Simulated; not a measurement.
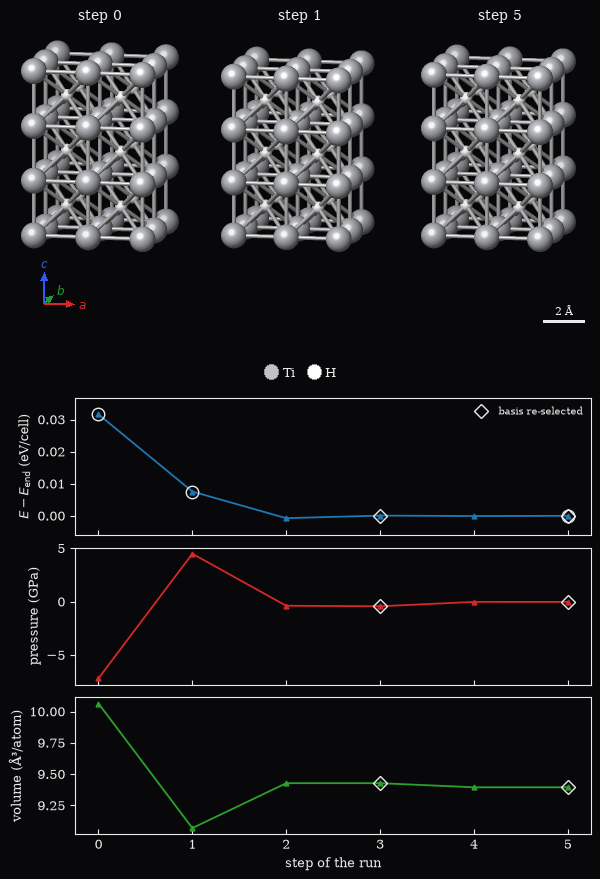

Frames of a relaxation of crystalline TiH (built on the caesium chloride_221 type) (coarse preliminary run), marked on the history of the run. A ball-and-stick model of the cell of the calculation, repeated 2 × 2 × 3 with one cell outlined, seen slightly off an axis.

Case: caesium chloride type (Pm-3m, No. 221).

Method: DFT r2SCAN, scalar-relativistic, plane waves, PAW.

Input
```yaml
crystal:
  lattice:
    - [2.7202036529, 0.0, 0.0]
    - [0.0, 2.7202036529, 0.0]
    - [0.0, 0.0, 2.7202036529]
  atoms:
    - { symbol: Ti, position: [0.0, 0.0, 0.0] }
    - { symbol: H, position: [0.5, 0.5, 0.5] }
basis:
  ecutwfc: 500
kpoints:
  mp_grid: { grid: [6, 6, 6] }
hamiltonian:
  xc: r2scan
scf:
  occupations: { method: gaussian, width: 0.1 }
  lower_state_search: "off"
output:
  forces: true
  stress: true
  eigenvalues: true
relax:
  adjacent_minimum: "off"
  f_tol: 0.04
  max_steps: 70
  cell: { stress_tol: 0.4 }
```

Launched with:
```bash
dft run input.yaml --threads 1 --pin off --max-ram 2560MiB --backend cpu --events-out ev --progress --plain --runs-dir out
```

Question: Describe the path.

Answer: After 3 accepted moves (5 points after the start) the energy has fallen by 31.6 meV per cell of the calculation. All forces vanish by symmetry, so only the cell relaxes. The pressure goes from −7.17 to −0.02 GPa. At 2 points the geometry stayed and the basis and grid were re-selected for the new cell (energy shift of 0.8 meV per cell of the calculation at most each time). No atom moves by more than 0.005 Å relative to the cell. The drawn cell changes as follows: a = b = c 2.720 → 2.659 Å (−2.3 %); the volume changes by −6.6 %. Some distances before and after: Ti1–Ti1 2.720 → 2.659 Å, Ti1–H2 2.356 → 2.302 Å. The space group stays Pm-3m (No. 221). Cost: 3.4 s on 1 thread of Intel(R) Xeon(R) 6975P-C (Granite Rapids) (shared host), peak memory 0.36 GiB. From step 0 to 1: volume −9.9 %, energy −24.1 meV per cell of the calculation. From step 1 to 5: volume +3.6 %, energy −7.6 meV per cell of the calculation.

Limits of the set-up: the k-point mesh is coarse for a cell with partly filled bands.
